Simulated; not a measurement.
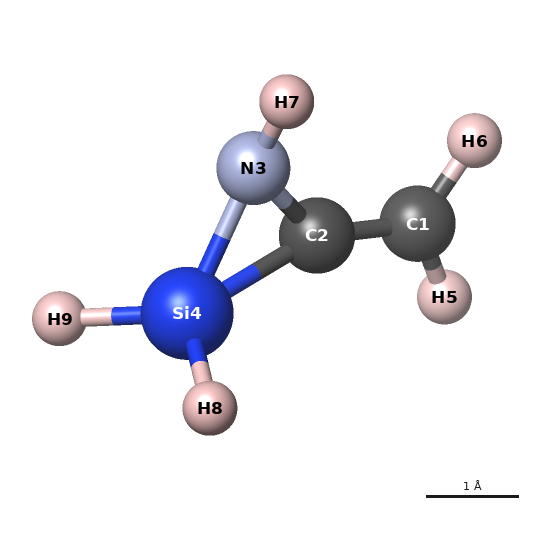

The atoms are numbered. The computed structure is the end point of a PBE-D4/def2-SVP optimisation. No frequency run is at hand to confirm it as a minimum.

Give the bond lengths.

```json
{"bond": "C1–C2", "length (Å)": "1.346"}
{"bond": "C1–H5", "length (Å)": "1.098"}
{"bond": "C1–H6", "length (Å)": "1.103"}
{"bond": "C2–N3", "length (Å)": "1.400"}
{"bond": "C2–Si4", "length (Å)": "1.843"}
{"bond": "N3–Si4", "length (Å)": "1.754"}
{"bond": "N3–H7", "length (Å)": "1.024"}
{"bond": "Si4–H8", "length (Å)": "1.500"}
{"bond": "Si4–H9", "length (Å)": "1.498"}
```

Time and hardware: the run behind this (9 atoms in its input) needed 15 s (wall time) on 2 threads of Arm Neoverse V2. The host was shared, so the time is rough. The program was a development build.
